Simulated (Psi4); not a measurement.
# CSSe (carbo selenide) at UHF/6-31G(d,p) (Cartesian functions)

Aim: the adiabatic ionisation energy of CSSe (carbo selenide) at UHF/6-31G** (Cartesian functions), from 2 runs. The job is set up through a Python script.

Program for the calculation: Psi4 1.11.

### Step 1. The molecule

CSSe has 3 atoms, charge 0, and is taken as a singlet. SMILES: `S=C=[Se]`. The shape comes from a force field and isn't a relaxed structure. The run starts from this shape.

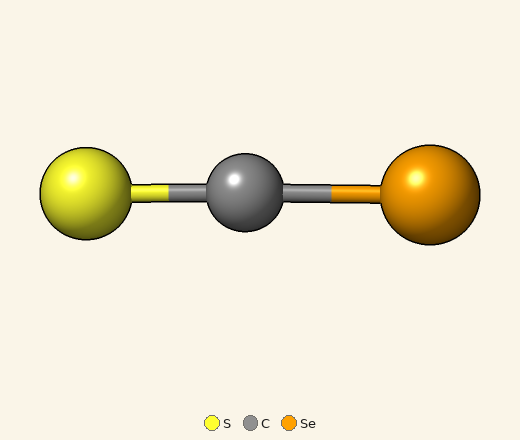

Viewed from a chosen angle; sulfur yellow, carbon grey, selenium orange.

### Step 2. A structure relaxation at UHF/6-31G(d,p) (Cartesian functions)

Input file calc.py:

```python
import psi4

psi4.set_memory(1600000000)
psi4.set_num_threads(1)
psi4.set_output_file('csse.out', False)

m = psi4.geometry("""
0 1
S      1.265400    -1.123700     0.552000
C      0.057300    -0.078700     0.034800
Se    -1.333700     1.137600    -0.600000
units angstrom
""")

psi4.set_options({
    'basis': '6-31G**',
    'reference': 'uhf',
    'scf_type': 'pk',
    'geom_maxiter': 60,
})

result, w = psi4.optimize("scf", molecule=m, return_wfn=True)
print(f'scf energy: {result:.10f} Eh')
print(m.to_string(dtype='xyz', units='Angstrom'))
for k, v in sorted(psi4.core.scalar_variables().items()):
    print(f'{k:45s} {v:18.10f}')
```

Command:

```
$ python calc.py
```

csse.out:

```text
Psi4 1.11 release

gradient() will perform analytic gradient computation.

   => Loading Basis Set <=

    Name: 6-31G**
    Role: ORBITAL
    Keyword: BASIS

         ---------------------------------------------------------
                                   SCF
                              UHF Reference
                        1 Threads,   1525 MiB Core
         ---------------------------------------------------------

  ==> Geometry <==

    Molecular point group: cs
    Full point group: Cs

    Geometry (in Angstrom), charge = 0, multiplicity = 1:

       Center              X                  Y                   Z               Mass
    ------------   -----------------  -----------------  -----------------  -----------------
         S           -2.367379019881     0.821631481048     0.000000000000    31.972071174400
         C           -0.776146416322     0.285902770440     0.000000000000    12.000000000000
         SE           1.063656996097    -0.371638964854     0.000000000000    79.916521800000

  Running in cs symmetry.

  Rotational constants: A =   5745.22821  B =      0.05430  C =      0.05430 [cm^-1]
  Rotational constants: A = 172237608.63745  B =   1627.99695  C =   1627.98156 [MHz]
  Nuclear repulsion =  164.756463501170231

  Charge       = 0
  Multiplicity = 1
  Electrons    = 56
  Nalpha       = 28
  Nbeta        = 28

  ==> Algorithm <==

  SCF Algorithm Type is PK.
  DIIS enabled.
  MOM disabled.
  Fractional occupation disabled.
  Guess Type is SAD.
  Energy threshold   = 1.00e-08
  Density threshold  = 1.00e-08
  Integral threshold = 1.00e-12

  ==> Primary Basis <==

  Basis Set: 6-31G**
    Blend: 6-31G**
    Number of shells: 26
    Number of basis functions: 69
    Number of Cartesian functions: 69
    Spherical Harmonics?: false
    Max angular momentum: 2

  ==> Integral Setup <==

[... 57 lines left out ...]
   @UHF iter  12: -2834.84712281581824   -5.56156e-10   6.23852e-08 DIIS
[... 63 lines left out ...]
    Total Energy =                      -2834.8471228158341546
[... 239 lines left out ...]
   @UHF iter   5: -2834.89998573933008   -5.65848e-05   4.47468e-05 DIIS
[... 23 lines left out ...]
  @UHF Final Energy: -2834.89999544688453
[... 200 lines left out ...]
   @UHF iter   1: -2834.89813306452334    6.52165e-02   8.13248e-04 ADIIS/DIIS
[... 16 lines left out ...]
   @S^2 Observed:                0.000000000E+00
[... 125 lines left out ...]
	   Step    Total Energy     Delta E     Max Force     RMS Force      Max Disp      RMS Disp
[... 95 lines left out ...]
   @UHF iter  11: -2834.90115623069914    3.18323e-12   1.68974e-09 DIIS
[... 49 lines left out ...]
 Dipole Y            :         -3.6785499            3.7170002            0.0384503
[... 174 lines left out ...]
   @UHF iter   7: -2834.90115601470143   -1.20372e-09   1.25021e-07 DIIS
[... 26 lines left out ...]
    Total Energy =                      -2834.9011560147441742
[... 197 lines left out ...]
   @UHF iter   5: -2834.90117454691290   -2.74658e-08   1.18414e-06 DIIS
[... 26 lines left out ...]
    One-Electron Energy =               -4313.4656850001847488
[... 197 lines left out ...]
   @UHF iter   3: -2834.88034234479710   -1.16478e+00   2.91872e-03 ADIIS/DIIS
[... 13 lines left out ...]
  Energy and wave function converged.
[... 86 lines left out ...]
 Dipole Z            :         11.1788683          -11.2824015           -0.1035332
[... 58 lines left out ...]
	 - Coordinate -           - BOHR/RAD -       - ANG/DEG -
	 R(1,2)           =         2.903584           1.536511
	 R(2,3)           =         3.195992           1.691246
	 L(1,2,3)         =         3.141330         179.984924
	 l(1,2,3)         =         3.141593         180.000000

	        --- Internal Coordinate Step in ANG or DEG, aJ/ANG or AJ/DEG ---
	-------------------------------------------------------------------------------
	           Coordinate      Previous         Force          Change          New
	           ----------      --------        ------          ------        ------
	               R(1,2)       1.53651        0.00021        0.00002       1.53653
	               R(2,3)       1.69125        0.00057        0.00007       1.69132
	             L(1,2,3)     179.98492        0.00000        0.01189     179.99682
	             l(1,2,3)     180.00000        0.00000        0.00000     180.00000
	-------------------------------------------------------------------------------

	                                 ==> Convergence Check <==

	Measures of convergence in internal coordinates in au.

	Criteria marked as inactive (o), active & met (*), and active & unmet ( ).

	----------------------------------------------------------------------------------------------
	   Step    Total Energy     Delta E     Max Force     RMS Force      Max Disp      RMS Disp
	----------------------------------------------------------------------------------------------
	  Convergence Criteria     1.00e-06 *    3.00e-04 *             o    1.20e-03 *             o
	----------------------------------------------------------------------------------------------
	     7   -2834.90117489   -3.41e-07 *    6.91e-05 *    4.18e-05 o    2.08e-04 *    1.27e-04 o  ~
	----------------------------------------------------------------------------------------------

Next Geometry in Ang
	Fragment 1 (Ang)

	    S   0.0003454163   0.0000000000  -2.2309863068
	    C   0.0001757328   0.0000000000  -0.6944579921
	   Se  -0.0001049610   0.0000000000   0.9968627623

    Final optimized geometry and variables:
    Molecular point group: cs
    Full point group: C1v

    Geometry (in Angstrom), charge = 0, multiplicity = 1:

    S            0.000287070859     0.000000000000    -2.230949503470
    C            0.000287070859     0.000000000000    -0.694438979572
    SE          -0.000157953574     0.000000000000     0.996806946449

[set-up sections that repeat, and orbital energies of the middle runs, are left out above]
```

On the terminal:

```text
Optimizer: Optimization complete!
scf energy: -2834.9011748946 Eh
3
0 1 CSSe
S                     0.000287070859     0.000000000000    -2.230949503470
C                     0.000287070859     0.000000000000    -0.694438979572
Se                   -0.000157953574     0.000000000000     0.996806946449

CURRENT ENERGY                                  -2834.9011748946
CURRENT REFERENCE ENERGY                        -2834.9011748946
DD SOLVATION ENERGY                                 0.0000000000
HF KINETIC ENERGY                                2832.3786459818
HF POTENTIAL ENERGY                             -5667.2798208764
HF TOTAL ENERGY                                 -2834.9011748946
HF VIRIAL RATIO                                     2.0008906044
NUCLEAR REPULSION ENERGY                          186.0790698945
ONE-ELECTRON ENERGY                             -4313.5654929839
OPTIMIZATION ITERATIONS                             7.0000000000
PCM POLARIZATION ENERGY                             0.0000000000
PE ENERGY                                           0.0000000000
SCF ITERATION ENERGY                            -2834.9011748946
SCF ITERATIONS                                     16.0000000000
SCF TOTAL ENERGY                                -2834.9011748946
TWO-ELECTRON ENERGY                              1292.5852481948
```

Run time: 16 s. Hardware: 1 thread of AMD EPYC 9B45 (Zen 5), shared host; peak memory 0.26 GiB.

Step by step:

| step | energy from the first frame kept (eV) | largest force (eV/Å) |
| --- | --- | --- |
| 0 | 0.0000 | 6.6010 |
| 1 | -1.4387 | 1.4708 |
| 2 | -1.4260 | 2.0711 |
| 3 | -1.4703 | 0.1936 |
| 4 | -1.4703 | 0.2019 |
| 5 | -1.4708 | 0.0242 |
| 6 | -1.4708 | 0.0036 |

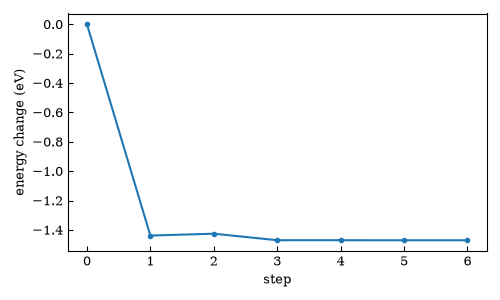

Energy along the run.

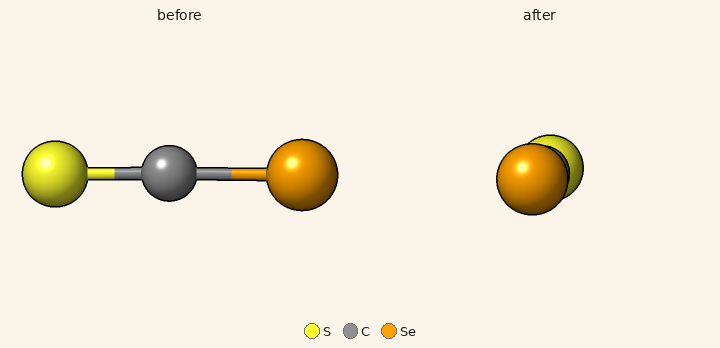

Before and after, at one scale.

After the run. Bond lengths: S1–C2 1.537 Å, C2–Se3 1.691 Å. Angles: S1–C2–Se3 180.0°.

### Step 3. The doublet cation

Input file csse.xyz:

```xyz
3
CSSe
S      1.265400    -1.123700     0.552000
C      0.057300    -0.078700     0.034800
Se    -1.333700     1.137600    -0.600000
```

Input file csse.py:

```python
import psi4

psi4.set_memory(1600000000)
psi4.set_num_threads(1)
psi4.set_output_file('run.log', False)

with open('csse.xyz') as f:
    atoms = ''.join(f.readlines()[2:])
mol = psi4.geometry('1 2\n' + atoms + '')

psi4.set_options({
    'basis': '6-31G**',
    'reference': 'uhf',
    'scf_type': 'pk',
    'geom_maxiter': 60,
})

E = psi4.optimize('scf')
print('E =', round(E, 9))
print(mol.to_string(dtype='xyz', units='Angstrom'))
```

Command:

```
$ python csse.py
```

run.log:

```text
-----------------------------------------

    			 OPTKING 3.0: for geometry optimizations

    			        with contributions from

    			-----------------------------------------

		 -- Optimization Parameters --
	GEOM_MAXITER                   =              60
	ALG_GEOM_MAXITER               =              50
	PRINT                          =               1
	OPT_TYPE                       =             MIN
	STEP_TYPE                      =             RFO
	PROGRAM                        =            PSI4
	STEEPEST_DESCENT_TYPE          =         OVERLAP
	CONJUGATE_GRADIENT_TYPE        =        FLETCHER
	OPT_COORDINATES                =        INTERNAL
	RFO_FOLLOW_ROOT                =           False
	RFO_ROOT                       =               0
	ACCEPT_SYMMETRY_BREAKING       =           False
	DYNAMIC_LVL                    =               0
	DYNAMIC_LVL_MAX                =               0
	IRC_STEP_SIZE                  =             0.2
	IRC_DIRECTION                  =         FORWARD
	IRC_POINTS                     =              20
	IRC_MODE                       =          NORMAL
	IRC_CONVERGENCE                =            -0.7
	INTRAFRAG_STEP_LIMIT           =             0.5
	INTRAFRAG_STEP_LIMIT_MIN       =           0.001
	INTRAFRAG_STEP_LIMIT_MAX       =             1.0
	INTERFRAG_STEP_LIMIT           =             0.5
	INTERFRAG_STEP_LIMIT_MIN       =           0.001
	INTERFRAG_STEP_LIMIT_MAX       =             1.0
	ENSURE_BT_CONVERGENCE          =           False
	SIMPLE_STEP_SCALING            =           False
	CONSECUTIVE_BACKSTEPS          =               0
	RFO_NORMALIZATION_MAX          =             100
	RSRFO_ALPHA_MAX                =     100000000.0
	PRINT_TRAJECTORY_XYZ_FILE      =           False
	WRITE_TRAJECTORY               =           False
	FROZEN_DISTANCE                =
	FROZEN_BEND                    =
gradient() will perform analytic gradient computation.

[... 196 lines left out ...]
	                                 ==> Convergence Check <==
[... 112 lines left out ...]
	   Step    Total Energy     Delta E     Max Force     RMS Force      Max Disp      RMS Disp
[... 123 lines left out ...]
	Current energy:     -2834.5947609173
[... 212 lines left out ...]
                        Total Energy        Delta E     RMS |[F,P]|
[... 12 lines left out ...]
   @UHF iter  11: -2834.59398912724691   -4.43165e-07   1.69156e-06 DIIS
[... 14 lines left out ...]
   @S   Expected:                5.000000000E-01
[... 165 lines left out ...]
	Measures of convergence in internal coordinates in au.
[... 97 lines left out ...]
   @UHF iter   8: -2834.59408108631033   -4.14650e-06   6.54558e-06 DIIS
[... 14 lines left out ...]
   @S^2 Expected:                7.500000000E-01
[... 44 lines left out ...]
 Dipole Z            :          0.0000000            0.0000000            0.0000000
[... 172 lines left out ...]
   @UHF iter   6: -2834.59474682633754   -2.27228e-06   9.54495e-06 DIIS
[... 11 lines left out ...]
  Energy and wave function converged.
[... 47 lines left out ...]
 Dipole X            :          9.8171656          -10.8160274           -0.9988618
[... 172 lines left out ...]
   @UHF iter   4: -2834.59476048944862   -3.10179e-07   4.89342e-06 DIIS
[... 14 lines left out ...]
   @S^2 Expected:                7.500000000E-01
[... 80 lines left out ...]
 Dipole Z            :          0.0000000            0.0000000            0.0000000
[... 58 lines left out ...]
	 - Coordinate -           - BOHR/RAD -       - ANG/DEG -
	 R(1,2)           =         2.891414           1.530070
	 R(2,3)           =         3.278275           1.734788
	 L(1,2,3)         =         3.139015         179.852339
	 l(1,2,3)         =         3.141593         180.000000

	        --- Internal Coordinate Step in ANG or DEG, aJ/ANG or AJ/DEG ---
	-------------------------------------------------------------------------------
	           Coordinate      Previous         Force          Change          New
	           ----------      --------        ------          ------        ------
	               R(1,2)       1.53007        0.00024       -0.00007       1.53000
	               R(2,3)       1.73479        0.00193        0.00046       1.73525
	             L(1,2,3)     179.85234        0.00001        0.05125     179.90359
	             l(1,2,3)     180.00000        0.00000        0.00000     180.00000
	-------------------------------------------------------------------------------

	                                 ==> Convergence Check <==

	Measures of convergence in internal coordinates in au.

	Criteria marked as inactive (o), active & met (*), and active & unmet ( ).

	----------------------------------------------------------------------------------------------
	   Step    Total Energy     Delta E     Max Force     RMS Force      Max Disp      RMS Disp
	----------------------------------------------------------------------------------------------
	  Convergence Criteria     1.00e-06 *    3.00e-04 *             o    1.20e-03 *             o
	----------------------------------------------------------------------------------------------
	     7   -2834.59476092   -1.14e-05      2.35e-04 *    1.53e-04 o    8.95e-04 *    6.27e-04 o  ~
	----------------------------------------------------------------------------------------------

Next Geometry in Ang
	Fragment 1 (Ang)

	    S  -2.1291431478   0.7408784792   0.0000000000
	    C  -0.6836732433   0.2393704555   0.0000000000
	   Se   0.9547473217  -0.3321726239   0.0000000000

    Final optimized geometry and variables:
    Molecular point group: cs
    Full point group: Cs

    Geometry (in Angstrom), charge = 1, multiplicity = 2:

    S           -2.129128110872     0.740600767863     0.000000000000
    C           -0.683346827422     0.239769458736     0.000000000000
    SE           0.954405868916    -0.332293915809     0.000000000000

[set-up sections that repeat, and orbital energies of the middle runs, are left out above]
```

Standard output:

```text
Optimizer: Optimization complete!
E = -2834.594760917
3
1 2 CSSe
S                    -2.129128110872     0.740600767863     0.000000000000
C                    -0.683346827422     0.239769458736     0.000000000000
Se                    0.954405868916    -0.332293915809     0.000000000000
```

Wall time 17 s (1 thread of AMD EPYC 9B45 (Zen 5), shared host); peak memory 0.26 GiB.

The path in brief:

| step | energy from the first frame kept (eV) | largest force (eV/Å) |
| --- | --- | --- |
| 0 | 0.0000 | 5.4786 |
| 1 | -0.9242 | 1.3217 |
| 2 | -0.9320 | 1.4774 |
| 3 | -0.9525 | 0.8879 |
| 4 | -0.9551 | 0.9346 |
| 5 | -0.9732 | 0.1629 |
| 6 | -0.9735 | 0.0124 |

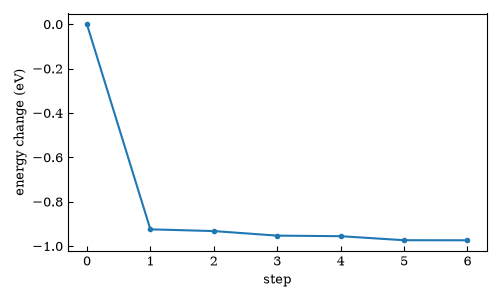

Energy along the run.

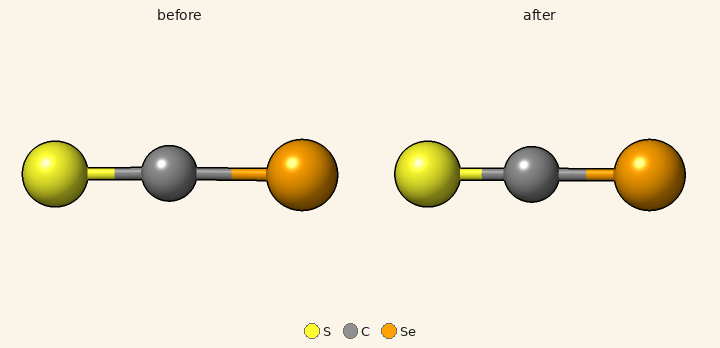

Before and after, at one scale.

After the run. Bond lengths: S1–C2 1.530 Å, C2–Se3 1.735 Å. Angles: S1–C2–Se3 179.9°.

### Step 4. Summary of results

At UHF/6-31G** (Cartesian functions):

```
                                                               quantity           value
                                  singlet CSSe: total energy at the end  -2834.90117 Eh
                                            singlet CSSe: dipole moment          0.26 D
                                              singlet CSSe: HOMO energy        -9.62 eV
                                              singlet CSSe: LUMO energy         1.28 eV
                                            singlet CSSe: HOMO–LUMO gap        10.90 eV
                                doublet cation: total energy at the end  -2834.59476 Eh
                     doublet cation: HOMO energy (highest over α and β)       -15.68 eV
                      doublet cation: LUMO energy (lowest over α and β)        -7.28 eV
                                                   doublet cation: ⟨S²⟩           1.049
adiabatic ionisation energy (to the doublet cation, no zero-point term)        8.338 eV
```

What this shows: The adiabatic ionisation energy (to the doublet cation, no zero-point term) is 8.34 eV (804 kJ/mol). The optimisation (singlet CSSe) took 7 steps and changed the energy by -1.471 eV. ⟨S²⟩ (doublet cation) is 1.05 where a pure doublet has 0.75: the reference is spin-contaminated. The optimisation (doublet cation) took 7 steps and changed the energy by -0.974 eV.
